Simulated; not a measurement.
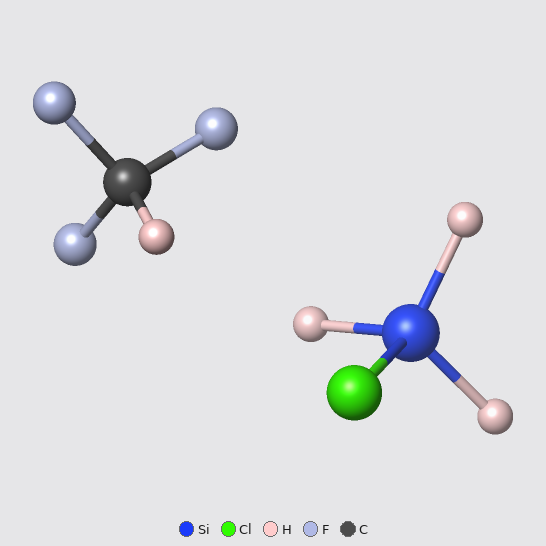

The geometry was computed by an optimisation with PBE0-D4/def2-TZVP. Level of theory: RKS PBE0-D4/def2-TZVP.

Computed properties:

The species is CH4ClF3Si (`FC(F)F.[SiH3]Cl`).
- dipole moment: 1.07 D
- harmonic zero-point energy: 137.3 kJ/mol
- dispersion correction: −14.9 kJ/mol

The PBE0-D4/def2-TZVP vibrational analysis behind this (10 atoms in its input) took 2.3 min (wall time) on one NVIDIA H100 GPU, with 2 threads (processor not recorded). The GPU was shared, and the program was a development build.
